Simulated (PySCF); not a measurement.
C₃H₅F₂N: geometry relaxation

- system: C₃H₅F₂N, SMILES FC(F)[C@@H]1CN1
- method: PBE0-D3(BJ)/def2-SVP geometry optimisation from the GFN2-xTB point and Hessian, gas phase (PySCF 2.14.0)

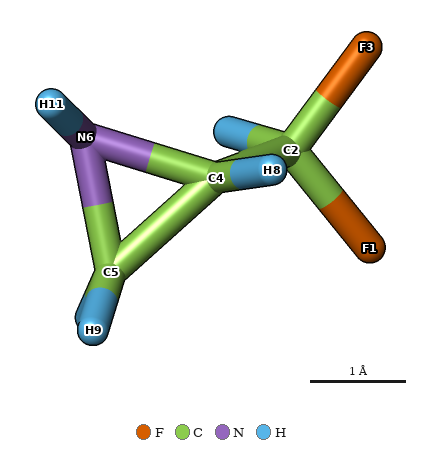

Fig. 1: The input geometry (stick view, seen at a tilt; atoms are numbered from 1 in the order of the input).

### Input file
```
{"job": {"xc": "PBE0", "basis": "def2-SVP", "kind": "refine"}, "charge": 0, "multiplicity": 1}
F      1.947569    -0.724249     0.801204
C      1.345573     0.000717    -0.177723
F      2.128484     1.090403    -0.363015
C     -0.048702     0.403188     0.231331
C     -1.117761    -0.622469     0.251127
N     -1.038107     0.342750    -0.816271
H      1.354207    -0.593074    -1.102898
H     -0.067142     1.204129     0.965130
H     -1.893759    -0.542233     1.002602
H     -0.870563    -1.635929    -0.033481
H     -1.734374     1.079435    -0.783970
```

The first line tells a small driver script what to run in PySCF; the rest is the geometry in Å.

Machine: 1 CPU thread, shared host.

Launch command:
```bash
OMP_NUM_THREADS=1 python <driver script> task.json out
```

### Log
```
step      E/eV     max force
  0    -10097.02022   0.5722
  1    -10097.05834   0.2425
  2    -10097.05810   0.4408
  3    -10097.05679   0.4664
  4    -10097.06310   0.0734
  5    -10097.06335   0.0314
  6    -10097.06342   0.0116
```

### Trajectory as extended XYZ (Å, eV, eV/Å), 7 frames, from step=0 to step=6
```
11
Properties=species:S:1:pos:R:3:forces:R:3 step=0 energy=-10097.02022
F     1.9476   -0.7242    0.8012   -0.2610   0.0200  -0.0250
C     1.3456    0.0007   -0.1777    0.3330   0.1340   0.3560
F     2.1285    1.0904   -0.3630   -0.2190   0.0830  -0.1030
C    -0.0487    0.4032    0.2313    0.2600  -0.4240  -0.2830
C    -1.1178   -0.6225    0.2511    0.2110   0.4040  -0.1250
N    -1.0381    0.3428   -0.8163    0.1580  -0.0590  -0.4590
H     1.3542   -0.5931   -1.1029   -0.1620  -0.0730  -0.1230
H    -0.0671    1.2041    0.9651   -0.0560   0.2470   0.2860
H    -1.8938   -0.5422    1.0026   -0.2680   0.0950   0.3460
H    -0.8706   -1.6359   -0.0335    0.0590  -0.5290  -0.1010
H    -1.7344    1.0794   -0.7840   -0.0560   0.1010   0.2310
11
Properties=species:S:1:pos:R:3:forces:R:3 step=1 energy=-10097.05834
F     1.9801   -0.6476    0.8486   -0.0220   0.1170  -0.1130
C     1.3593   -0.0019   -0.1678   -0.0450   0.0770  -0.0520
F     2.0782    1.1149   -0.4459   -0.0890  -0.2190   0.0540
C    -0.0359    0.3731    0.2316    0.0070   0.0310   0.0770
C    -1.1229   -0.6286    0.2205   -0.0010  -0.0170   0.0770
N    -1.0194    0.3607   -0.8312   -0.0290   0.1140  -0.0860
H     1.3504   -0.6517   -1.0634    0.0530   0.0370   0.0810
H    -0.0698    1.1610    0.9971    0.0110  -0.0450  -0.0310
H    -1.8998   -0.5279    0.9870    0.0190   0.0000  -0.0100
H    -0.9146   -1.6634   -0.0747   -0.0050   0.0080  -0.0230
H    -1.7002    1.1141   -0.7279    0.1000  -0.1000   0.0280
11
Properties=species:S:1:pos:R:3:forces:R:3 step=2 energy=-10097.05810
F     2.0162   -0.5694    0.8862   -0.1900   0.1630  -0.3400
C     1.3545   -0.0063   -0.1630    0.2830   0.0460   0.0300
F     2.0484    1.1067   -0.5281   -0.2050  -0.3710   0.1210
C    -0.0353    0.3636    0.2471   -0.0230   0.0040  -0.0210
C    -1.1278   -0.6315    0.2012    0.0170   0.0400  -0.0250
N    -1.0108    0.3883   -0.8255    0.0180   0.0120   0.0620
H     1.3452   -0.7174   -1.0161    0.0630   0.1510   0.1820
H    -0.0646    1.1307    1.0329   -0.0040  -0.0280  -0.0300
H    -1.9089   -0.5461    0.9639   -0.0090   0.0020   0.0050
H    -0.9271   -1.6589   -0.1262    0.0000   0.0400   0.0030
H    -1.6844    1.1429   -0.6984    0.0480  -0.0590   0.0130
11
Properties=species:S:1:pos:R:3:forces:R:3 step=3 energy=-10097.05679
F     1.9931   -0.5869    0.8628    0.0830  -0.1730   0.2080
C     1.3479   -0.0013   -0.1678    0.0480  -0.2400   0.0780
F     2.0510    1.0934   -0.4943    0.1550   0.4040  -0.1740
C    -0.0365    0.3680    0.2428   -0.0690  -0.0240  -0.0980
C    -1.1221   -0.6300    0.2084   -0.0240  -0.0390  -0.0910
N    -1.0066    0.3796   -0.8343   -0.0250  -0.0860   0.1650
H     1.3514   -0.6913   -1.0274   -0.0760  -0.0430  -0.0610
H    -0.0667    1.1423    1.0185   -0.0020   0.0250   0.0140
H    -1.9048   -0.5350    0.9697    0.0060  -0.0150  -0.0390
H    -0.9198   -1.6612   -0.1103   -0.0010   0.0870   0.0420
H    -1.6814    1.1251   -0.6942   -0.0950   0.1030  -0.0450
11
Properties=species:S:1:pos:R:3:forces:R:3 step=4 energy=-10097.06310
F     1.9996   -0.5954    0.8673    0.0180   0.0000   0.0190
C     1.3556   -0.0054   -0.1643   -0.0410   0.0550  -0.0260
F     2.0542    1.1036   -0.4980   -0.0030  -0.0320   0.0150
C    -0.0362    0.3667    0.2411    0.0180  -0.0090   0.0000
C    -1.1259   -0.6296    0.2086    0.0030   0.0130   0.0000
N    -1.0129    0.3790   -0.8282    0.0180  -0.0070  -0.0050
H     1.3516   -0.6915   -1.0285    0.0010  -0.0210  -0.0140
H    -0.0659    1.1418    1.0172   -0.0010   0.0030   0.0080
H    -1.9069   -0.5395    0.9708   -0.0050   0.0020   0.0060
H    -0.9201   -1.6576   -0.1082   -0.0040  -0.0160  -0.0090
H    -1.6877    1.1304   -0.7037   -0.0030   0.0090   0.0070
11
Properties=species:S:1:pos:R:3:forces:R:3 step=5 energy=-10097.06335
F     2.0026   -0.5852    0.8716   -0.0030  -0.0030  -0.0030
C     1.3545   -0.0046   -0.1647    0.0100  -0.0280   0.0100
F     2.0515    1.1011   -0.5064    0.0060   0.0140  -0.0100
C    -0.0359    0.3659    0.2422   -0.0050   0.0030   0.0000
C    -1.1258   -0.6299    0.2061   -0.0030  -0.0020  -0.0060
N    -1.0118    0.3821   -0.8278   -0.0030   0.0020   0.0110
H     1.3514   -0.6995   -1.0230   -0.0030   0.0060   0.0050
H    -0.0659    1.1384    1.0212    0.0020  -0.0030  -0.0010
H    -1.9070   -0.5411    0.9688    0.0000   0.0010  -0.0030
H    -0.9220   -1.6578   -0.1147   -0.0020   0.0070   0.0000
H    -1.6862    1.1334   -0.6992    0.0010   0.0040  -0.0030
11
Properties=species:S:1:pos:R:3:forces:R:3 step=6 energy=-10097.06342
F     2.0050   -0.5818    0.8727   -0.0030  -0.0020  -0.0040
C     1.3547   -0.0051   -0.1642    0.0100  -0.0050   0.0030
F     2.0496    1.1012   -0.5105   -0.0020  -0.0030   0.0000
C    -0.0358    0.3651    0.2433   -0.0020   0.0000  -0.0040
C    -1.1264   -0.6300    0.2053   -0.0020   0.0010  -0.0050
N    -1.0110    0.3832   -0.8272    0.0030  -0.0040   0.0080
H     1.3510   -0.7018   -1.0208   -0.0010   0.0010   0.0030
H    -0.0656    1.1366    1.0233    0.0010  -0.0010   0.0010
H    -1.9079   -0.5418    0.9676    0.0000   0.0010  -0.0020
H    -0.9230   -1.6576   -0.1166   -0.0020   0.0050  -0.0010
H    -1.6850    1.1347   -0.6989   -0.0030   0.0080   0.0000
```

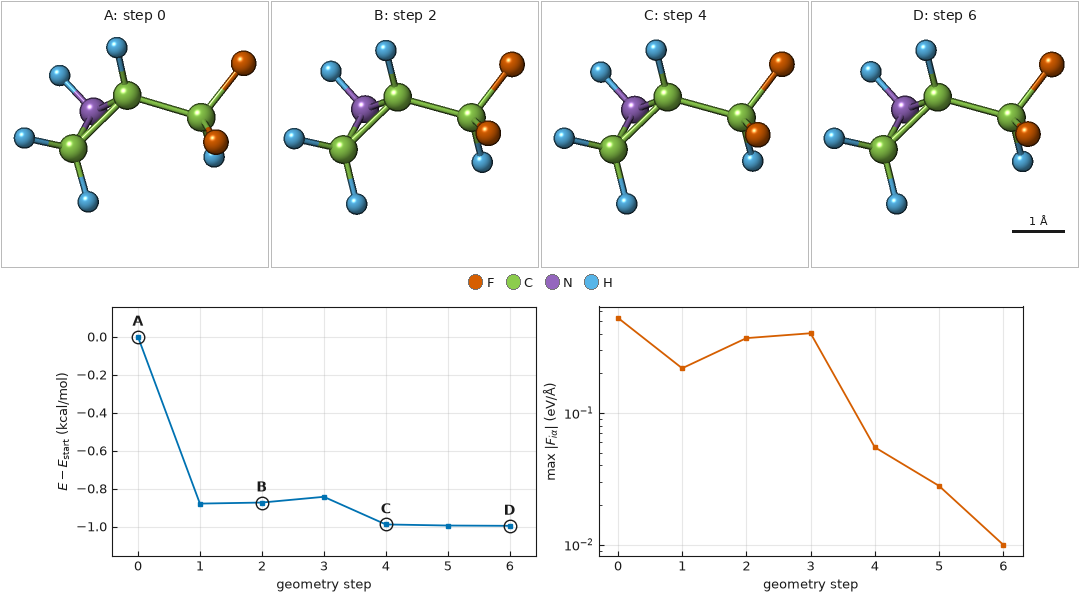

Fig. 2: Frames of the relaxation (ball-and-stick view, seen at a tilt) above the curves, on which the letters mark them (steps are counted from 0).

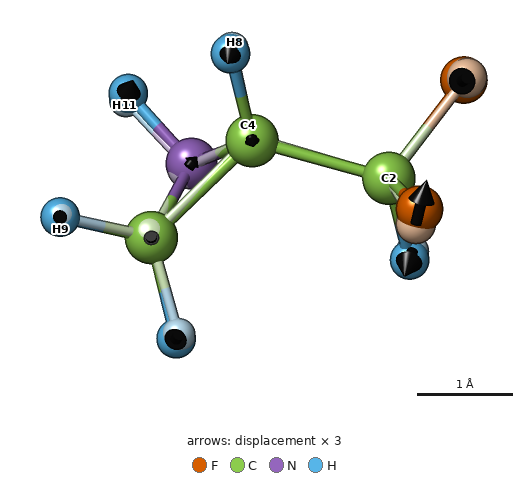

Fig. 3: Start (faint) and end (solid) with the displacements as black arrows, magnified 3 times (ball-and-stick view, seen at a tilt). The two geometries are laid on each other by the best rigid fit. After 6 geometry steps the energy has fallen by 1.00 kcal/mol. The largest force component goes from 0.53 to 0.01 eV/Å. The largest moves after the best rigid fit, 0.17 Å, are those of F1 and F3. By element the largest moves are F 0.17 Å, H 0.14 Å, N 0.05 Å, C 0.05 Å. Distances before and after: C5–H10 1.081 → 1.096 Å, C2–C4 1.508 → 1.496 Å, C4–H8 1.086 → 1.097 Å, C4–N6 1.442 → 1.448 Å. Among the angles that change: C4–N6–H11 114.7° → 111.2°, C5–N6–H11 115.1° → 111.9°. (Atoms are counted from 1 in the order of the input.)

### Results in brief

```tsv
quantity	value
outcome	converged
total energy	−371.060240 hartree
wall time	33 s
peak memory	0.54 GiB
```

Hardware used: one thread of Arm Neoverse V2. The machine was shared with other jobs.
